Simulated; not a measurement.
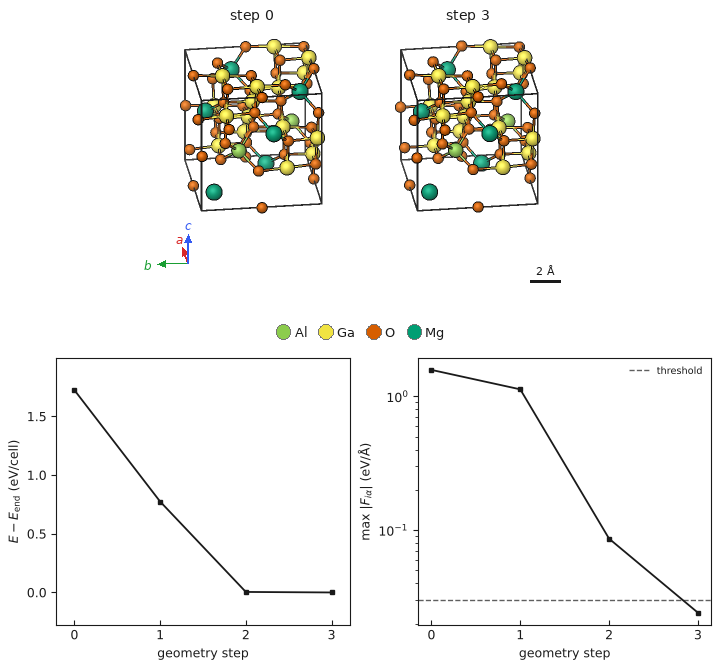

First and last geometry of a relaxation of a defect cell of composition Al$_{2}$Ga$_{16}$O$_{32}$Mg$_{6}$, with the history of the run. A ball-and-stick model of the cell of the calculation (origin shifted), seen from a free direction.

The calculation used DFT, PBEsol, PAW, plane waves. (plane-wave cutoff 420 eV; k-point mesh 1 × 1 × 1; mesh shifted by (0.25, 0.25, 0.25); no spin polarisation; atoms relaxed in a fixed cell; force threshold 0.03 eV/Å; at most 80 steps)

Question: Read the history and describe the run.

Answer: It converged. An O atom moves most: 0.17 Å along [−2 1 −2]. By element the largest moves are O 0.17 Å, Ga 0.06 Å, Al 0.06 Å, Mg 0.04 Å. The cell stays as it was. Among the contacts that change: Al–O 2.052 → 1.834 Å, Al–O 1.987 → 1.834 Å, Ga–O 1.951 → 2.077 Å, Ga–O 1.966 → 2.090 Å. Bond angles that change, for instance: Ga–O–Ga 97.3° → 91.2°, O–Ga–O 82.0° → 88.0°, Al–O–Ga 119.1° → 124.6°. Over 3 geometry steps the energy falls by 1.724 eV per cell of the calculation. Largest force component: 1.6 eV/Å at the start, 0.024 eV/Å at the end.

| step | E − E(0), meV/atom | largest force component, eV/Å |
| --- | --- | --- |
| 0 | 0.00 | 1.5763 |
| 1 | -16.95 | 1.1277 |
| 2 | -30.70 | 0.0862 |
| 3 | -30.78 | 0.0241 |

Limits of the set-up: the periodic images lie only 8.4 Å apart, so the values are limited by the cell's size.

Timing: the PBEsol relaxation behind this (56 atoms in its input) took 4.7 s (wall time) on one NVIDIA GB300 GPU, with 8 threads of Arm Neoverse V2. Command: `dft run in.yaml --threads 8 --pin off --max-ram 118750MiB --runs-dir r --events-out ev --progress --plain --backend cuda --devices 0,`. The host was shared, and the program was a development build.
